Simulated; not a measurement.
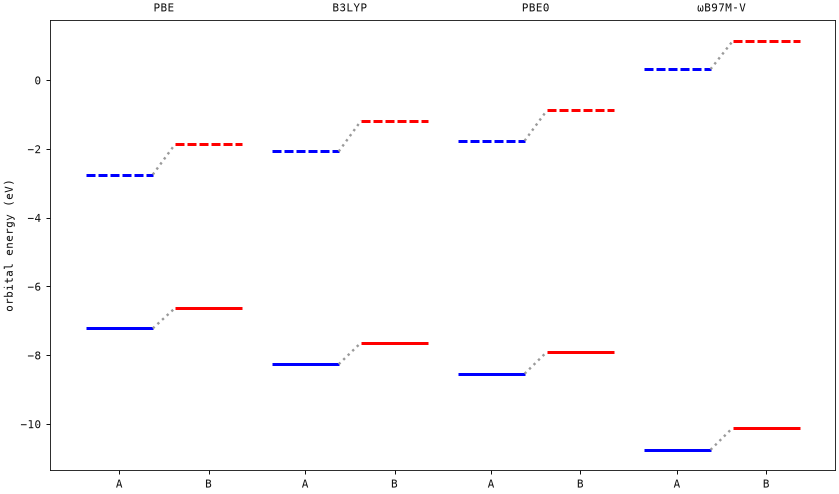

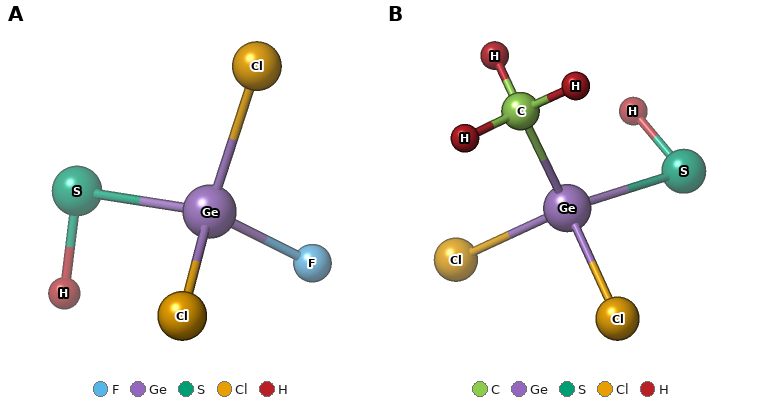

One change: A, GeHSCl₂F (SMILES [F][Ge]([SH])([Cl])[Cl]), becomes B, CH₄Cl₂GeS (SMILES [CH3][Ge]([SH])([Cl])[Cl]). F on Ge is replaced by CH₃. HOMO (solid) and LUMO (dashed) computed in def2-TZVPP at PBE0-D4/def2-TZVP geometries, both minima by their frequencies, gas phase. Empty levels above zero depend strongly on the basis.

Q: What does the change do to HOMO and LUMO?

A: PBE: the HOMO rises by 0.59 eV, the LUMO rises by 0.88 eV, and the separation goes from 4.47 to 4.77 eV. B3LYP: the HOMO rises by 0.63 eV, the LUMO rises by 0.89 eV, and the separation goes from 6.19 to 6.45 eV. PBE0: the HOMO rises by 0.64 eV, the LUMO rises by 0.88 eV, and the separation goes from 6.78 to 7.02 eV. ωB97M-V: the HOMO rises by 0.65 eV, the LUMO rises by 0.82 eV, and the separation goes from 11.07 to 11.25 eV.

Q: Do the functionals agree on the effect?

A: They agree on the direction for both levels; the HOMO shift lies between 0.59 and 0.65 eV and the LUMO shift between 0.82 and 0.89 eV, while the separations themselves differ by up to 6.6 eV between functionals.
